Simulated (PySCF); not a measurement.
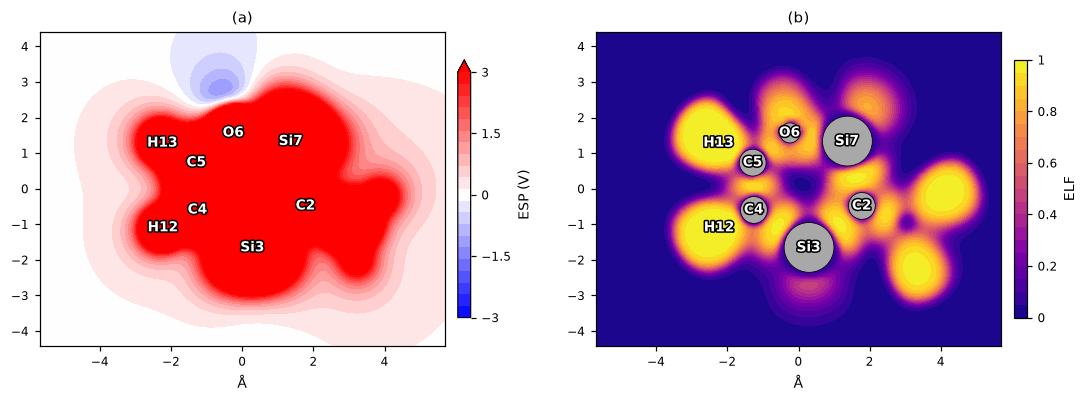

*C$_{4}$H$_{8}$OSi$_{2}$ (SMILES C=C1[SiH2]C=CO[SiH2]1). (a) molecular electrostatic potential; (b) electron localisation function on the plane of atoms C5, C4 and H12. Grey discs cover the atomic cores in the ELF map.*

Geometry: GFN2-xTB.

Method: wB97X-D/def2-SVPD, SCF density, gas phase in PySCF 2.14.0.

```xyz
15

C    -2.3671   -0.4444   -0.3579
C    -1.1007   -0.1398   -0.0955
Si    0.2107   -1.4724    0.2035
C     1.8873   -0.6394    0.1543
C     2.0996    0.6674    0.0310
O     1.1762    1.6300   -0.0858
Si   -0.4569    1.6282    0.0040
H    -3.1216    0.3100   -0.5276
H    -2.7125   -1.4664   -0.4165
H     0.1293   -2.5003   -0.8449
H     0.0006   -2.0879    1.5245
H     2.7685   -1.2586    0.2303
H     3.1034    1.0872    0.0063
H    -0.7905    2.2404    1.2929
H    -0.8308    2.4540   -1.1404
```

> Describe what can be read from this map.

- Atoms in the plane: C, Si, O and H.
- C–C (1.33 Å): the ELF peaks at about 0.95 between the atoms: a short, multiple covalent bond.
- C–O (1.34 Å): the ELF peaks at about 0.90 between the atoms; a shared but strongly polarised pair.
- Si–O (1.64 Å): the ELF peaks at about 0.90 between the atoms (a polar covalent bond).
- C–Si (1.87 Å): the ELF peaks at about 0.95 between the atoms; a covalent bond.
- C–H (1.08 Å): the ELF climbs to about 1 towards the hydrogen, as it does in any bond to H (an ordinary covalent bond to hydrogen).
- The ELF also peaks beside O6, away from the bonds: lone-pair regions.
- Outside the dense part of the molecule the potential is most negative (−1.2 V) near O6.

Run time: the TDDFT wB97X-D/def2-SVPD run behind this (15 atoms in its input) took 28 s on one thread of AMD EPYC 9R45, with a peak memory of 0.9 GiB. The host was shared, so the time is rough.
